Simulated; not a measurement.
```sh
dft run in.yaml --threads 2 --pin off --events-out ev --progress --plain --max-ram 4352MiB
```

```yaml
crystal:
  periodic: [false, false, false]
  atoms:
    - {symbol: F, position_ang: [1.043502, -2.286822, 2.975948]}
    - {symbol: Mg, position_ang: [0.663252, -1.299599, 1.570373]}
    - {symbol: Ge, position_ang: [-0.064981, 0.368400, -0.330292]}
    - {symbol: H, position_ang: [-1.143711, -0.737335, -0.724185]}
    - {symbol: H, position_ang: [0.960194, -0.418125, -1.557284]}
    - {symbol: H, position_ang: [1.063128, -0.989128, -0.904914]}
basis:
  gaussian: {orbitals: def2-TZVPP}
correlation: {method: ccsd_t}
```

Work out the structure from the coordinates.

It has 6 atoms: 1 fluorine, 1 germanium, 3 hydrogen and 1 magnesium (FGeH₃Mg). Coordination, clear cases only: 1 Mg linear.

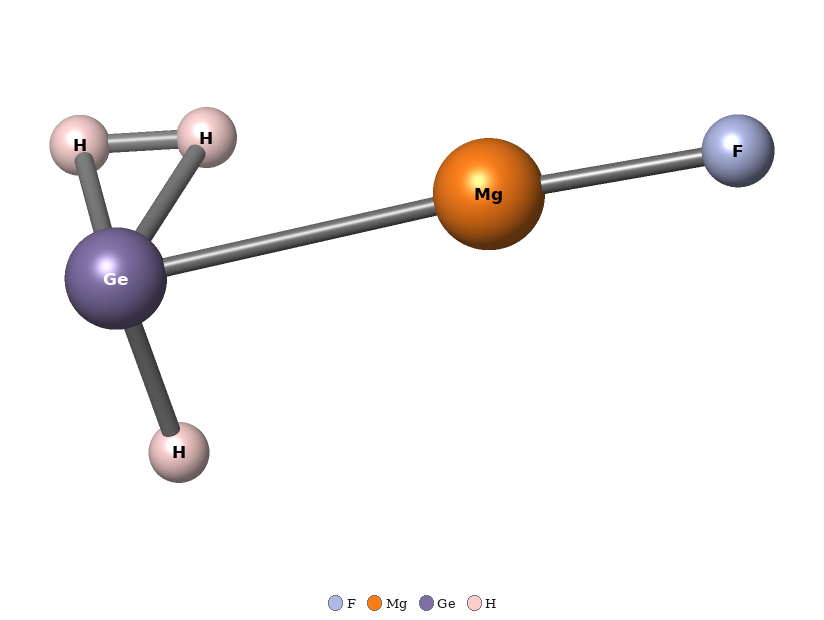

Time and hardware: the CCSD(T)/def2-TZVPP run behind this (6 atoms in its input) took 52 s of wall time on 2 threads of Arm Neoverse V1. The host was shared, and the program was a development build.
